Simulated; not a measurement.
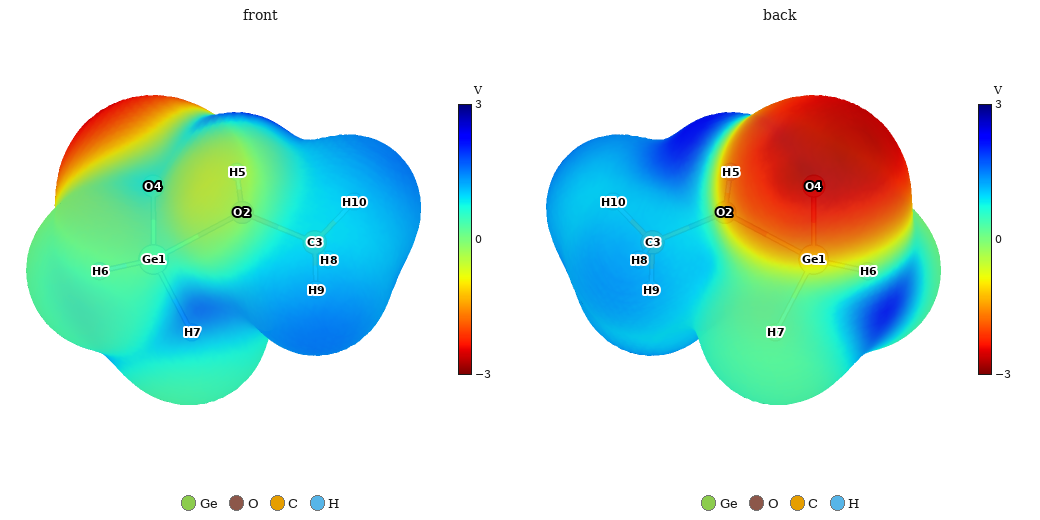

The picture shows: CH6GeO2. The molecular electrostatic potential painted on the density surface at 0.002 e/bohr³, seen from the front and from behind; red is negative and blue positive.

The product side of a reaction path; geometry: PBE0-D4/def2-TZVP.

The calculation used RKS PBE0-D4/def2-TZVPP.

```xyz
10

Ge   -1.0945    1.2496   -0.2143
O     0.5950    0.1635    0.4602
C     0.7392   -1.2387    0.2182
O    -0.1097    2.0205   -1.3013
H     1.0791    0.6836   -0.2178
H    -1.5435    1.8680    1.1267
H    -1.9802    0.0339   -0.5880
H     0.4109   -1.4984   -0.7909
H     0.1218   -1.7561    0.9495
H     1.7818   -1.5260    0.3580
```

Describe the electrostatic potential map.

Answer. The most negative region (about −2.7 V) lies over O4, the most positive (about +2.2 V) over Ge1 and H5. O4 is a likely acceptor of a hydrogen bond.

Time and hardware: the PBE0-D4/def2-TZVPP run behind this (10 atoms in its input) took 4.3 s on 4 threads of Intel Xeon at 2.5 GHz. The host was shared with other jobs. The program was a development build.
